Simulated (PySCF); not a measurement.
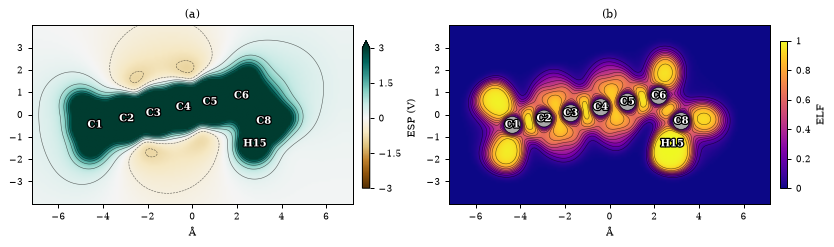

Figure. C8H8. (a) molecular electrostatic potential; (b) electron localisation function on the plane of atoms C6, C8 and H15. Grey discs cover the atomic cores in the ELF map.

Geometry: PBE0-D3(BJ)/def2-SVP.

Level of theory: CAM-B3LYP/def2-SVPD, SCF density, gas phase (PySCF 2.14.0).

The calculation's input:

```
{"job": {"kind": "uv", "xc": "CAM-B3LYP", "basis": "def2-SVPD", "dynamic": true, "nstates": 6, "ntriplets": 0}, "charge": 0, "multiplicity": 1}
C      4.451914    -0.201929    -0.250164
C      3.030556    -0.124275     0.023441
C      1.835224    -0.057524     0.254433
C      0.491824     0.016811     0.513378
C     -0.704730     0.081901     0.746165
C     -2.110358     0.156370     1.013936
C     -3.040723     0.835612     0.031694
C     -3.088595    -0.646211     0.182772
H      4.920643    -1.027124     0.309571
H      4.639345    -0.375102    -1.321999
H      4.963787     0.731540     0.033610
H     -2.364325     0.272379     2.073651
H     -3.852321     1.434380     0.452310
H     -2.588183     1.248441    -0.872733
H     -2.668573    -1.260635    -0.616793
H     -3.934091    -1.095274     0.709696
```

Launched as:

```sh
OMP_NUM_THREADS=1 python probes_run.py task.json out
```

**Describe what can be read from this map.**

Atoms in the plane: C and H. C–C (1.22 Å): the ELF peaks at about 0.85 between the atoms: a short, multiple covalent bond. C–H (1.09 Å): the ELF climbs to about 1 towards the hydrogen, as it does in any bond to H; a covalent bond by its length. C–C (1.37 Å): the ELF peaks at about 0.95 between the atoms, as expected for localised, covalent bonding. Outside the dense part of the molecule the potential is most negative (−0.9 V) near C4.

The TDDFT CAM-B3LYP/def2-SVPD run behind this (16 atoms in its input) needed 35 s of wall time on one thread of Intel Xeon 6975P-C, with a peak memory of 1.1 GiB. The host was shared with other jobs.
